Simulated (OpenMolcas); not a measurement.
## Excited-state calculation of OF2 (part 1 of 3)

OF2 (oxygen difluoride), SMILES FOF, computed with CASSCF/ANO-S-VDZP (OpenMolcas 26.06).

The geometry comes from this level: GFN2-xTB.

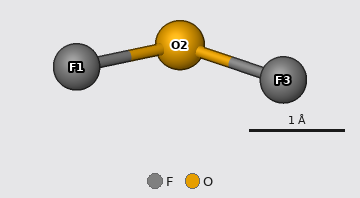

The input geometry (ball-and-stick view, seen at an oblique angle; atoms are numbered from 1 in the order of the input). Bond lengths as drawn: F–O 1.37 Å.

### Input
```
&GATEWAY
Coord
3
bohr
F      1.80693722    -0.62461118     0.92766655
O      0.00137950     1.02971177     0.11351585
F     -1.80831672    -0.40510059    -1.04118240
Basis=ANO-S-MB
Group=NoSym
&SEWARD
&RASSCF
FileOrb=$CurrDir/step1.ScfOrb
Spin=1
Nactel=10 0 0
Inactive=8
Ras2=7
CIRoot=3 3 1
OrbListing=Nothing
>>> COPY $Project.RunFile RUNFIL1
>>> COPY $Project.RasOrb INPORB
&GATEWAY
Coord
3
bohr
F      1.80693722    -0.62461118     0.92766655
O      0.00137950     1.02971177     0.11351585
F     -1.80831672    -0.40510059    -1.04118240
Basis=ANO-S-VDZP
Group=NoSym
RICD
&SEWARD
>>> COPY $Project.RunFile RUNFIL2
&EXPBAS
&RASSCF
FileOrb=$Project.ExpOrb
Spin=1
Nactel=10 0 0
Inactive=8
Ras2=7
CIRoot=3 3 1
OrbListing=Nothing
OrbAppear=Compact
```

Run on 1 thread of Arm Neoverse V1, 24 GiB of memory available, shared host.

Launch command:
```bash
export MOLCAS_MEM=1860
pymolcas step2.input > step2.log
```

### Output
```
--- Start Module: gateway ---

                                              &GATEWAY

                       available to each process: 1.9 GB of memory, 1 thread

++    Symmetry information:
      ---------------------

                    Character Table for C1

                             E
                    a        1  x, y, xy, Rz, z, xz, Ry, yz, Rx, I
--

++    Basis set information:
      ----------------------

      Basis set label: F.ANO-S...2S1P.

      Electronic valence basis set:
      ------------------
      Associated Effective Charge   9.000000 au
      Associated Actual Charge      9.000000 au
      Nuclear Model: Point charge

      Shell  nPrim  nBasis  Cartesian Spherical Contaminant
         s      10       2        X
         p       6       1        X

      Basis set label: O.ANO-S...2S1P.

      Electronic valence basis set:
      ------------------
      Associated Effective Charge   8.000000 au
      Associated Actual Charge      8.000000 au
      Nuclear Model: Point charge

      Shell  nPrim  nBasis  Cartesian Spherical Contaminant
         s      10       2        X
         p       6       1        X

      Basis set label: F.ANO-S...2S1P.

      Electronic valence basis set:
      ------------------
      Associated Effective Charge   9.000000 au
      Associated Actual Charge      9.000000 au
      Nuclear Model: Point charge

      Shell  nPrim  nBasis  Cartesian Spherical Contaminant
         s      10       2        X
         p       6       1        X
--

++    Molecular structure info:
      -------------------------

                    ************************************************
                    **** Cartesian Coordinates / bohr, angstrom ****
                    ************************************************

     Center  Label                x              y              z                     x              y              z
        1      F1               1.806937      -0.624611       0.927667              0.956190      -0.330530       0.490900
        2      O2               0.001380       1.029712       0.113516              0.000730       0.544900       0.060070
        3      F3              -1.808317      -0.405101      -1.041182             -0.956920      -0.214370      -0.550970

                    ***************************************
                    *    InterNuclear Distances / bohr    *
                    ***************************************

               1 F1            2 O2            3 F3
    1 F1       0.000000
    2 O2       2.580633        0.000000
    3 F3       4.122452        2.582056        0.000000

                    *******************************************
                    *    InterNuclear Distances / angstrom    *
                    *******************************************

               1 F1            2 O2            3 F3
    1 F1       0.000000
    2 O2       1.365612        0.000000
    3 F3       2.181508        1.366365        0.000000

                    **************************************
                    *    Valence Bond Angles / degree    *
                    **************************************
                          Atom centers                 Phi
                      1 F1       2 O2       3 F3       105.98
--

            Nuclear Potential Energy             75.43338731 au

--- Stop Module: gateway /rc=_RC_ALL_IS_WELL_ ---

--- Start Module: seward ---

                                              &SEWARD

                       available to each process: 1.9 GB of memory, 1 thread

               SEWARD will generate:
                  Multipole Moment integrals up to order  2
                  Kinetic Energy integrals
                  Nuclear Attraction integrals (point charge)
                  One-Electron Hamiltonian integrals
                  Velocity integrals
                  Orbital angular momentum around ( -0.0001  -0.0573  -0.0063 )
                  Velocity quadrupole around ( -0.0001  -0.0573  -0.0063 )
                  Two-Electron Repulsion integrals

                   Integrals are discarded if absolute value <: 1.00E-14
                   Integral cutoff threshold is set to       <: 1.00E-16

            Nuclear Potential Energy             75.43338731 au

      Basis set specifications :
      Symmetry species         a
      Basis functions           15

--- Stop Module: seward /rc=_RC_ALL_IS_WELL_ ---

--- Start Module: rasscf ---

                                              &RASSCF

                       available to each process: 1.9 GB of memory, 1 thread

      Header of the ONEINT file:
      --------------------------

      OrdInt status: non-squared

      Cartesian coordinates in angstrom:
      -----------------------------------------------------
      No.  Label        X            Y            Z
      -----------------------------------------------------
       1   F1         0.95619000  -0.33053000   0.49090000
       2   O2         0.00073000   0.54490000   0.06007000
       3   F3        -0.95692000  -0.21437000  -0.55097000
      -----------------------------------------------------
      Nuclear repulsion energy =   75.43338731

++    Wave function specifications:
      -----------------------------

      Number of closed shell electrons          16
      Number of electrons in active shells      10
      Max number of holes in RAS1 space          0
      Max nr of electrons in RAS3 space          0
      Number of inactive orbitals                8
      Number of active orbitals                  7
      Number of secondary orbitals               0
      Spin quantum number                      0.0
      State symmetry                             1
--

++    Orbital specifications:
      -----------------------

      Symmetry species                           1
                                                 a
      Frozen orbitals                            0
      Inactive orbitals                          8
      Active orbitals                            7
      RAS1 orbitals                              0
      RAS2 orbitals                              7
      RAS3 orbitals                              0
      Secondary orbitals                         0
      Deleted orbitals                           0
      Number of basis functions                 15
--

++    CI expansion specifications:
      ----------------------------

      Number of CSFs                           196
      Number of spin combinations              231
      Number of determinants                   441
      Number of root(s) required                 3
      Root chosen for geometry opt.              3
      CI roots used                              1     2     3
      weights                                0.333 0.333 0.333
      highest root included in the CI            3
      max. size of the explicit Hamiltonian    196
--

++    Optimization specifications:
      ----------------------------

      RASSCF algorithm: Conventional
      Maximum number of macro iterations       200
      Maximum number of SX iterations          100
      Threshold for RASSCF energy            1.000E-08
      Threshold for max MO rotation          1.000E-01
      Threshold for max BLB element          1.000E-04
      Level shift parameter                  5.000E-01
      Make Quasi-Newton update
--

      The MO-coefficients are taken from the file:
      step1.ScfOrb
      Title: SCF orbitals

      Total molecular charge    0.00

      ************************************************************************************************************************
      *                                            Wave function control section                                             *
      ************************************************************************************************************************

                                         RASSCF iterations: Energy and convergence statistics
                                         ----------------------------------------------------

          iter iter root      energy       change     param      element    value   shift minimum  type update hh:mm:ss
 Nr of preliminary CI iterations:   1
        1   1   12    0  -273.29749007    0.00E+00  -2.93E-01*   6  14 1  3.07E-02*  0.00   0.00    SX    NO    0:00:00
        2   1   11    0  -273.32098218   -2.35E-02* -1.08E-01*   7  13 1 -1.38E-02*  0.00   0.00    SX    NO    0:00:00
        3   1   11    0  -273.32469195   -3.71E-03* -4.08E-02    7  13 1 -1.28E-02*  0.01   0.00    SX    NO    0:00:00
        4   1   11    0  -273.32602163   -1.33E-03*  3.34E-02    7  13 1 -1.11E-02*  0.01   0.00    SX    NO    0:00:00
        5   1   12    0  -273.32679297   -7.71E-04* -4.46E-02    7  13 1 -9.02E-03*  0.01   2.50    LS   YES    0:00:00
        6   1   12    0  -273.32748562   -6.93E-04* -8.75E-02    7  13 1 -5.14E-03*  0.01   1.87    QN   YES    0:00:00
        7   1   15    0  -273.32816853   -6.83E-04* -3.93E-01*   7  10 1  4.19E-03*  0.01   2.34    QN   YES    0:00:00
        8   1   24    0  -273.32906395   -8.95E-04*  3.39E-01*   7  13 1  3.52E-02*  0.06   0.70    QN   YES    0:00:00
        9   1   17    0  -273.32797091    1.09E-03* -1.78E-01*   7  13 1  1.11E-02*  0.01  -0.44    SX   YES    0:00:00
       10   1   16    0  -273.33133283   -3.36E-03* -1.73E-01*   7  10 1  1.07E-02*  0.02   2.50    LS   YES    0:00:00
       11   1   15    0  -273.33524115   -3.91E-03*  1.34E-01*   7  10 1  9.51E-03*  0.03   2.07    LS   YES    0:00:00
       12   1   15    0  -273.33719203   -1.95E-03* -3.75E-01*   8  15 1 -4.82E-03*  0.05   1.53    QN   YES    0:00:00
       13   1   16    0  -273.32469208    1.25E-02*  1.76E-01*   7  13 1 -1.76E-02*  0.02  -0.18    LS   YES    0:00:00
       14   1   16    0  -273.33138484   -6.69E-03*  2.59E-01*   7  13 1 -1.74E-02*  0.03   2.50    QN   YES    0:00:00
       15   1   25    0  -273.32962765    1.76E-03* -7.65E-02    8  14 1  2.86E-02*  0.07   0.46    LS   YES    0:00:00
       16   1   15    0  -273.33331326   -3.69E-03* -1.49E-01*   8  14 1  1.97E-02*  0.04   1.80    SX   YES    0:00:00
       17   1   16    0  -273.33670861   -3.40E-03* -9.30E-02    8  14 1  1.28E-02*  0.05   1.78    LS   YES    0:00:00
       18   1   16    0  -273.33766375   -9.55E-04* -6.23E-02    8  14 1  8.26E-03*  0.06   1.50    QN   YES    0:00:00
       19   1   15    0  -273.33807347   -4.10E-04* -1.37E-01*   7  13 1 -5.60E-03*  0.06   2.01    QN   YES    0:00:00
       20   1   15    0  -273.33855554   -4.82E-04* -2.63E-01*   7  13 1 -7.40E-03*  0.06   2.11    QN   YES    0:00:00
       21   1   15    0  -273.33897908   -4.24E-04*  1.47E-02    7  13 1 -9.24E-03*  0.06   0.84    QN   YES    0:00:00
       22   1   15    0  -273.33932965   -3.51E-04* -8.38E-02    7  13 1 -7.23E-03*  0.06   2.50    QN   YES    0:00:00
       23   1   14    0  -273.33981316   -4.84E-04*  3.79E-02    7  13 1 -2.71E-03*  0.06   1.52    LS   YES    0:00:00
       24   1   14    0  -273.33987647   -6.33E-05* -2.79E-02    6  14 1  2.13E-03*  0.07   1.17    QN   YES    0:00:00
       25   1   14    0  -273.33991526   -3.88E-05*  3.19E-02    6  14 1  1.15E-03*  0.07   2.26    LS   YES    0:00:00
       26   1   14    0  -273.33993202   -1.68E-05* -1.53E-02    4  14 1  6.09E-04*  0.07   1.09    QN   YES    0:00:00
       27   1   14    0  -273.33994115   -9.13E-06*  2.17E-02    6  15 1  5.07E-04*  0.07   2.50    LS   YES    0:00:00
       28   1   13    0  -273.33994741   -6.27E-06* -2.24E-02    8  15 1  7.63E-04*  0.07   1.37    QN   YES    0:00:00
       29   1   12    0  -273.33995257   -5.15E-06*  2.83E-02    8  15 1  4.05E-04*  0.07   2.36    LS   YES    0:00:00
       30   1   12    0  -273.33995484   -2.27E-06* -1.01E-02    7  13 1  4.73E-04*  0.07   1.04    QN   YES    0:00:00
       31   1   12    0  -273.33995636   -1.52E-06*  1.45E-02    7  13 1  4.89E-04*  0.07   2.50    LS   YES    0:00:00
       32   1   12    0  -273.33995769   -1.33E-06*  2.68E-02    8  14 1 -5.42E-04*  0.07   1.94    QN   YES    0:00:00
       33   1   12    0  -273.33995996   -2.27E-06* -3.63E-02    8  14 1 -5.61E-04*  0.07   2.50    LS   YES    0:00:00
       34   1   12    0  -273.33996178   -1.82E-06*  5.43E-02    8  14 1 -6.16E-04*  0.07   2.13    QN   YES    0:00:00
       35   1   12    0  -273.33996427   -2.50E-06*  5.02E-02    8  14 1 -4.21E-04*  0.07   1.59    QN   YES    0:00:00
       36   1   12    0  -273.33996571   -1.44E-06*  8.46E-03    6  14 1  4.83E-04*  0.07   0.99    QN   YES    0:00:00
       37   1   11    0  -273.33996632   -6.06E-07*  9.91E-03    7  13 1 -1.82E-04*  0.07   1.02    QN   YES    0:00:00
       38   1   11    0  -273.33996662   -3.03E-07*  5.93E-03    6  14 1  1.15E-04*  0.07   1.61    LS   YES    0:00:00
       39   1   11    0  -273.33996667   -5.14E-08*  1.75E-03    6  14 1  9.97E-05   0.07   1.01    QN   YES    0:00:00
       40   1    9    0  -273.33996672   -4.16E-08*  1.32E-03    8  15 1  3.22E-05   0.07   1.29    QN   YES    0:00:00
       41   1    8    0  -273.33996672   -8.05E-09   3.50E-04    4  14 1  7.78E-06   0.07   1.24    QN   YES    0:00:00
      Convergence after 41 iterations
       42   1    8    0  -273.33996672   -1.33E-09   3.50E-04    5  15 1 -4.59E-06   0.07   1.24    QN   YES    0:00:00

      ************************************************************************************************************************
                                                      Wave function printout:
                       occupation of active orbitals, and spin coupling of open shells (u,d: Spin up or down)
      ************************************************************************************************************************

      Note: transformation to natural orbitals
      has been made, which may change the order of the CSFs.

      printout of CI-coefficients larger than  0.05 for root  1
      energy=    -273.488932
      conf/sym  1111111     Coeff  Weight
             1  2222200  -0.95428 0.91065
             6  2220220   0.12446 0.01549
            11  22202ud   0.12496 0.01562
            17  2220202   0.07268 0.00528
            61  u2222d0   0.05831 0.00340
            64  u22220d  -0.06325 0.00400
           131  0222220   0.08419 0.00709
           132  02222ud  -0.12515 0.01566
           135  0222202   0.10668 0.01138

      printout of CI-coefficients larger than  0.05 for root  2
      energy=    -273.289461
      conf/sym  1111111     Coeff  Weight
             2  2222ud0  -0.92743 0.86013
             7  2222u0d  -0.07203 0.00519
            10  222udud  -0.07224 0.00522
            14  2220u2d   0.05603 0.00314
            19  2220ud2   0.05869 0.00344
            41  2u222d0   0.07121 0.00507
            43  2u2d220  -0.16068 0.02582
            44  2u2220d   0.09814 0.00963
            46  2u2d2ud  -0.12255 0.01502
            48  2u2u2dd   0.06193 0.00383
            65  u222dud   0.10466 0.01095
            67  u222udd  -0.06469 0.00419
            73  u222d02  -0.08881 0.00789
           133  0222u2d  -0.08466 0.00717
           136  0222ud2   0.11668 0.01361
```

Run time: the OpenMolcas run behind this (3 atoms in its input) took 7.5 s on one thread of Arm Neoverse V1. The machine was shared, so the time is rough.
